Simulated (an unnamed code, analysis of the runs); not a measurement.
# Transmission past a defect: (5,5) C nanotube, O in place of one C, part 3 of 3

What does the defect do to the conductance?

unnamed code; DFT PBE, plane waves, PAW; relaxation of a wire's period (the session's first sound run).

So far, conductance of the lead as this run defines it (G₀): step 3 (the wire at its relaxed period) 2.00.

### 5. Transmission between the leads

This step: DFT PBE, plane waves, PAW; transmission of a junction in a wire (unnamed code).

The cell is now read as a scatterer between two semi-infinite leads, named by two sites one period apart. The scattering states in its self-consistent potential are matched to the leads' states at each energy. One point across is taken, as for a wire in vacuum.

The input, input.yaml:

```yaml
crystal:
  lattice:
    - [13.58, 0.0, 0.0]
    - [0.0, 13.543, 0.0]
    - [0.0, 0.0, 22.191600525]
  atoms:
    - { symbol: C, position: [0.731233563, 0.603272238, -1.0e-10] }
    - { symbol: C, position: [0.75304852, 0.500075402, -1.0e-10] }
    - { symbol: C, position: [0.24695148, 0.499924598, 0.0555555559] }
    - { symbol: C, position: [0.268766437, 0.396727762, 0.0555555559] }
    - { symbol: C, position: [0.330722799, 0.688588109, 0.0555555559] }
    - { symbol: C, position: [0.421793399, 0.741394448, 0.0555555559] }
    - { symbol: C, position: [0.421772649, 0.258507556, 0.0555555559] }
    - { symbol: C, position: [0.526405849, 0.247529145, 0.0555555559] }
    - { symbol: C, position: [0.626614264, 0.71989074, 0.0555555559] }
    - { symbol: C, position: [0.704773123, 0.649279871, 0.0555555559] }
    - { symbol: C, position: [0.704702633, 0.350892778, 0.0555555559] }
    - { symbol: C, position: [0.747494885, 0.447258868, 0.0555555559] }
    - { symbol: C, position: [0.252505115, 0.552741132, -1.0e-10] }
    - { symbol: C, position: [0.295297367, 0.649107222, -1.0e-10] }
    - { symbol: C, position: [0.295226877, 0.350720129, -1.0e-10] }
    - { symbol: C, position: [0.373385736, 0.28010926, -1.0e-10] }
    - { symbol: C, position: [0.473594151, 0.752470855, -1.0e-10] }
    - { symbol: C, position: [0.578227351, 0.741492444, -1.0e-10] }
    - { symbol: C, position: [0.578206601, 0.258605552, -1.0e-10] }
    - { symbol: C, position: [0.669277201, 0.311411891, -1.0e-10] }
    - { symbol: C, position: [0.731233563, 0.603272238, 0.1111111109] }
    - { symbol: C, position: [0.75304852, 0.500075402, 0.1111111109] }
    - { symbol: C, position: [0.24695148, 0.499924598, 0.1666666669] }
    - { symbol: C, position: [0.268766437, 0.396727762, 0.1666666669] }
    - { symbol: C, position: [0.330722799, 0.688588109, 0.1666666669] }
    - { symbol: C, position: [0.421793399, 0.741394448, 0.1666666669] }
    - { symbol: C, position: [0.421772649, 0.258507556, 0.1666666669] }
    - { symbol: C, position: [0.526405849, 0.247529145, 0.1666666669] }
    - { symbol: C, position: [0.626614264, 0.71989074, 0.1666666669] }
    - { symbol: C, position: [0.704773123, 0.649279871, 0.1666666669] }
[... 144 atom lines left out ...]
    - { symbol: C, position: [0.295226877, 0.350720129, 0.8888888889] }
    - { symbol: C, position: [0.373385736, 0.28010926, 0.8888888889] }
    - { symbol: C, position: [0.473594151, 0.752470855, 0.8888888889] }
    - { symbol: C, position: [0.578227351, 0.741492444, 0.8888888889] }
    - { symbol: C, position: [0.578206601, 0.258605552, 0.8888888889] }
    - { symbol: C, position: [0.669277201, 0.311411891, 0.8888888889] }
kpoints:
  mp_grid: { grid: [1, 1, 4] }
scf:
  occupations: { method: fermi_dirac, width: 0.05 }
hamiltonian:
  xc: pbe
output:
  transmission:
    e_range: [-1.5, 1.5]
    de: 0.035
    kmesh: [1, 1]
    reduced_basis: true
    leads: [[160, 0]]
  dos: { projected: true, e_range: [-4, 3] }
  write_potential: true
  write_density: true
  volumetric_format: npy
  elf: true
```

On the command line:

```sh
> dft run input.yaml --threads 16 --pin off --max-ram 61440MiB --backend cuda --events-out ev --progress --plain --runs-dir out
```

Numbers of over 12 decimals in the logs are rounded to 6 here.

Output:

```text
[...]
Crystal: 180 atoms, lattice volume = 4081.345 Å³
Basis set: ecut = 420 eV, 79803 PW (Γ)
Bands: 541, of which v1, the nominal top of the filled ones, is band 361 counted from 1 (360 counted from 0)
Symmetry: 1 space group operations
[...]
k-points: 3 of 4 (time reversal used)
[...]
SCF iter   1: F=—  HF=-45450.490227 eV  |F-HF|=—  |Δ(HF+E_count)|=         —  Δρ=3.50e-3  dr2=6.21e-1  ethr=1.77e-3  ⟨swp⟩=7.0  Hψ=7668  notcnv=0  defer=435
[...]
SCF iter   8: F=-45450.524418 eV  HF=-45450.524418 eV  |F-HF|=2.62e-8  |Δ(HF+E_count)|=   1.47e-7  Δρ=1.04e-6  dr2=4.18e-8  ethr=1.39e-11  ⟨swp⟩=32.3  Hψ=13725  notcnv=0
SCF 1 converged in 8 iterations: F = -45450.524418 eV  dr2 = 4.18e-8
[...]
transmission: 4 of 33 steps passed
transmission: 7 of 33 steps passed
[...]
transmission: 33 of 33 steps passed
[...]
SCF converged after 8 iterations
[...]
--- Transmission ---
  basis      : 1609 plane waves across, 33 finite elements along
  points     : 1, standing for a mesh of 1 x 1
  on the GPU : 1 of these points
[...]
crystal 0  : C20, at the sites [160, 0], period 2.4657 Å, over 14.79 Å; its Hamiltonian steps by up to 21.1 meV
[...]
filled         : 21.6 meV over the level at which it is neutral
    channels       : 2.000000e0 a spin
[...]
junction   : crystal 0 to crystal 0, -0.09 to 19.64 Å
    transmission   : 1.557499e0 a spin
    conductance    : 6.0563e13 S/m² at 300 K (6.0588e13 on every other energy)
    error estimate : 0.0 % from the energy spacing and 0.0 % from band edges of the leads and from resonances (wavevectors taken as independent; lower de), 8.7 % from the steps of its leads' Hamiltonians or their offsets (lay more layers), 3.5 % from the distance to neutral
    resistance     : 3.9987e-3 Ω µm² beyond half of each lead's own
```

Wall time 3 min (1 × NVIDIA GB200 with 16 threads of Arm Neoverse V2, shared host); peak memory 22 GiB.

Numbers from this step:

```
energy at zero smearing                             : -45450.5064 eV
transmission at the Fermi level (a spin, zone mean) : 1.557
potential step in the lower lead                    : 21.1 meV
conductance of the junction                         : 1.438 G₀
```

The transmission, one spin by energy, zero at the Fermi level:

```csv
energy (eV),"transmission, one spin"
-1.5000,3.17
-1.2550,1.90
-1.0100,1.73
-0.7650,1.38
-0.4850,1.00
-0.2400,1.21
0.0050,1.56
0.2500,1.71
0.4950,1.81
0.7400,1.87
0.9850,1.92
1.2650,7.59
```

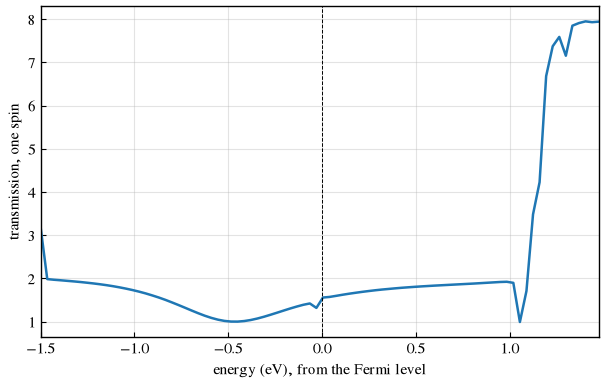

Transmission, one spin against energy.

Open channels of the lead, one spin against energy, zero at the Fermi level:

```csv
energy (eV),"open channels of the lead, one spin"
-1.395,2
-1.185,2
-1.010,2
-0.800,2
-0.590,2
-0.415,2
-0.205,2
0.005,2
0.215,2
0.390,2
0.600,2
0.810,2
0.985,2
1.195,10
1.405,10
```

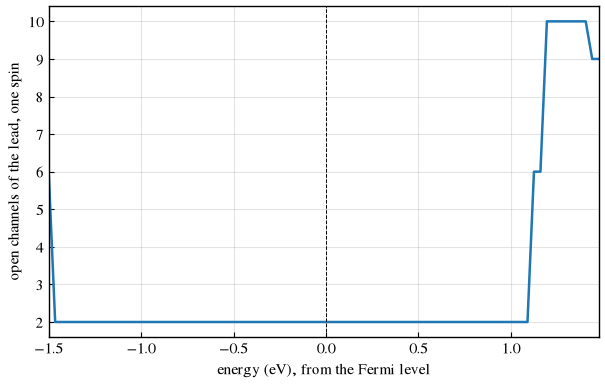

Open channels of the lead, one spin against energy.

By hand: the program gives 6.0563 × 10^13 S/m² over the cell's cross-section of 183.91 Å² = 1.839 × 10^-18 m², so one cell conducts 1.114 × 10^-4 S. Divided by G0 = 2e²/h = 7.748 × 10^-5 S this is 1.44 G0, a resistance of 8.98 kΩ.

The conductance is 1.44 G₀, with 2 channels a spin open in the lead. The lead's Hamiltonian steps by 21.1 meV, which the program lets pass, though it counts in the error estimate. The largest term of the program's error estimate is 9 %, from the steps of its leads' Hamiltonians or their offsets.

### 6. Landauer integrals

This step: Landauer integrals over the computed T(E), interpolated linearly between its energies (analysis of the runs above).

Conductance and thermopower are moments of T(E) over the thermal window; sliding the window along E stands for a gate that leaves T(E) rigid.

This step gave:

```
conductance at 300 K, interpolated from T(E) : 1.486 G₀
thermopower at 300 K                         : -8.395 μV/K
Lorenz number over L0                        : 0.9988
```

T(E) held rigid; rough near sharp steps of T(E). Table of conductance at 300 K by shift of the leads' level:

```csv
shift of the leads' level (eV),conductance at 300 K (G₀)
-1.0,1.72
-0.8,1.44
-0.6,1.11
-0.4,1.03
-0.2,1.26
0.0,1.49
0.2,1.68
0.4,1.77
0.6,1.83
0.8,1.88
1.0,1.81
```

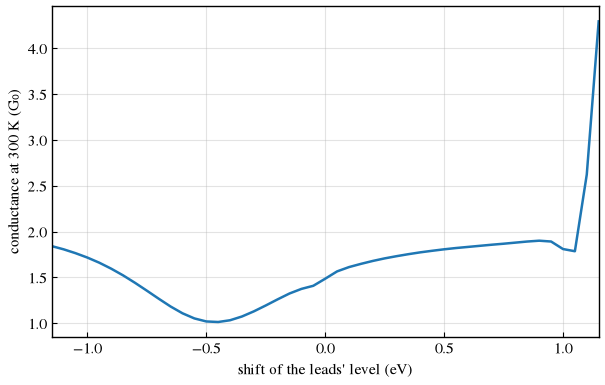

Conductance at 300 K, plotted against shift of the leads' level.

T(E) held rigid; rough near sharp steps of T(E). The thermopower at 300 K by shift of the leads' level:

```csv
shift of the leads' level (eV),thermopower at 300 K (μV/K)
-1.0,4.45
-0.8,8.50
-0.6,8.60
-0.4,-4.26
-0.2,-7.58
0.0,-8.39
0.2,-2.59
0.4,-1.53
0.6,-0.985
0.8,-0.896
1.0,4.66
```

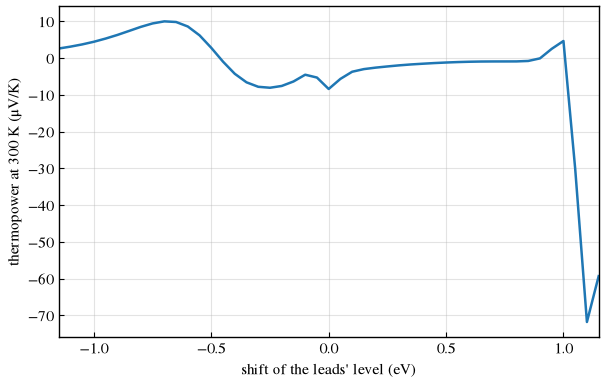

Thermopower at 300 K against shift of the leads' level.

The two levels move by half the bias each and T(E) is held rigid. Current from the zero-bias T(E) against bias:

```csv
bias (V),current from the zero-bias T(E) (μA)
0.000,0
0.100,11.5
0.200,23.1
0.300,34.6
0.400,46.1
0.500,57.4
0.600,68.6
0.700,79.6
0.800,90.5
0.900,101
1.000,112
1.100,123
1.200,135
1.300,146
1.400,158
1.500,170
1.600,183
1.700,196
1.800,210
1.900,223
2.000,237
```

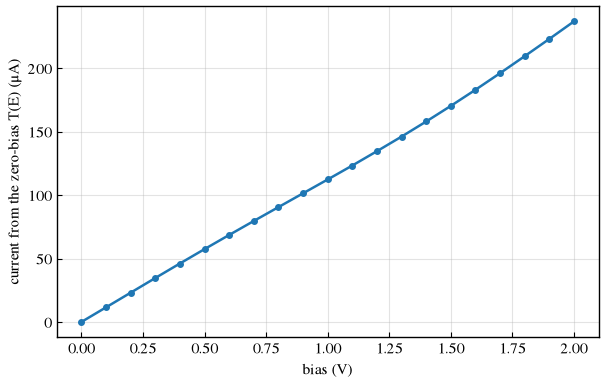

Current from the zero-bias T(E), plotted against bias.

By hand, Mott's formula: S = −(π²k²T/3e) d ln T/dE, and π²k²T/3e = 7.33 μV/K × eV at 300 K. The computed T is 1.42 at -0.065 eV and 1.60 at +0.075 eV, so d ln T/dE ≈ 0.834 per eV and S ≈ -6.11 μV/K, against -8.39 from the integrals. The two differ since ln T is not straight over the thermal window.

The thermopower is -8.39 μV/K. The Lorenz ratio is 1.00, where the Wiedemann-Franz law gives 1. Moving the level by up to 0.1 eV either way gives -8.4 to -3.7 μV/K.

### 7. Summary of results

- conductance of the perfect wire: 2.00 G₀
- conductance, O in place of one C: 1.44 G₀
- thermopower, O in place of one C: -8.39 μV/K

In words: Summed over the computed window, 78 % of the lead's open channels pass the defect; the conductance at 300 K is 1.44 G₀. With O in place of one C, 76 % of the conductance of that run's own lead (1.90 G₀) is left. A plain interpolation of the computed T(E) gives 1.49 G₀ for that run; the program's 1.44 G₀ comes from its own average, which also places band edges between the computed energies. Transport is coherent and elastic here: the atoms are frozen, so scattering by vibrations plays no part.

[Logs are printed without paths, hosts, clocks, repeated set-up lines and the standing remarks that a program may print on its own settings, such as how far it seeks lower states.]

[Hosts, paths, dates, database ids (printed as entryN), source tags and the programs' standing remarks are cut or masked in the printed files.]
